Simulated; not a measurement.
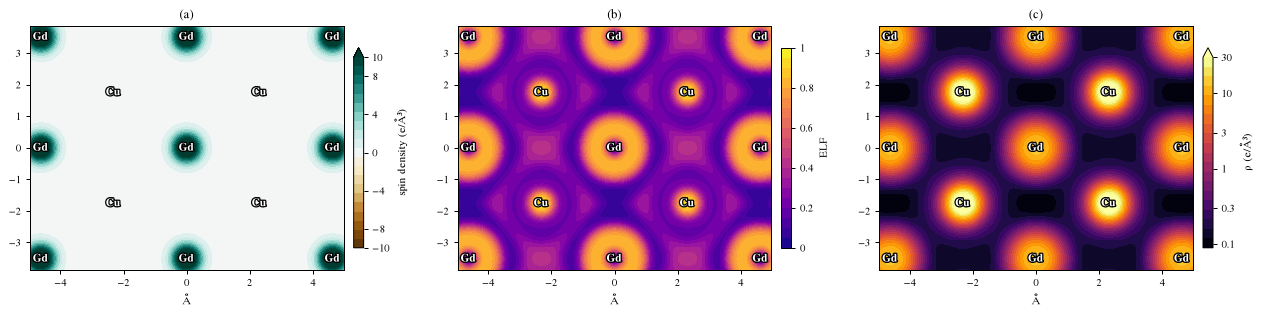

GdCu. (a) spin density; (b) electron localisation function; (c) valence charge density (pseudo) on the (010) plane of the conventional cell.

Space group Cmmm; a generated structure, not necessarily the stable one; built by placing these elements on a known structure type; changed on purpose from its base cell (engineering shear strain xy -0.1400, equal normal strain along x and y +0.0000); spin-polarised.

All numbers below come from DFT PBE, scalar-relativistic, plane waves, PAW.

The density is the valence pseudo-density of a PAW calculation; it isn't the true density close to the nuclei.

Input

```
crystal:
  lattice:
    - [3.5136362184, -0.2459545353, 0.0]
    - [-0.2459545353, 3.5136362184, 0.0]
    - [0.0, 0.0, 3.5136362184]
  atoms:
    - { symbol: Gd, position: [0.0, 0.0, 0.0], spin: 7.67 }
    - { symbol: Cu, position: [0.5, 0.5, 0.5] }
basis:
  ecutwfc: 420
kpoints:
  mp_grid: { grid: [12, 12, 12] }
hamiltonian:
  xc: pbe
scf:
  occupations: { method: gaussian, width: 0.15 }
output:
  forces: true
  stress: true
  eigenvalues: true
  populations: true
  write_density: true
  write_potential: true
  elf: true
  volumetric_format: npy
magnetization:
  spin_polarized: true
```

Command:

```sh
dft run input.yaml --threads 4 --pin off --max-ram 10240MiB --backend cpu --events-out ev --progress --plain --runs-dir out
```

Below, planes, directions and counts refer to the conventional cell (a = 4.62 Å, b = 5.32 Å, c = 3.51 Å, α = 90.00°, β = 90.00°, γ = 90.00°).

Question: Read the bonding off the picture.

Answer:
- The plane passes through Gd and Cu nuclei.
- Gd–Cu (2.90 Å): ρ at the midpoint is about 0.2 e/Å³; the ELF is about 0.15 at the midpoint: no localised pair shows between them.
- Between the atoms the lowest density in this plane is 0.09 e/Å³.
- The features right at Gd and Cu lie inside the PAW spheres, where the map follows smoothed inner orbitals and isn't to be read closely.
- The spin density sits on Gd: +7.0 μB (×2) in one cell of 4 atoms: parallel moments, as they must be, since the calculation's own cell holds one magnetic site. The cell of the calculation (2 atoms) carries 7.2 μB of net spin moment.

The PBE single point behind this (2 atoms in its input) took 32 s of wall time on 4 threads of Intel Xeon at 2.7 GHz, with a peak memory of 0.85 GiB. The host was shared, and the program was a development build.
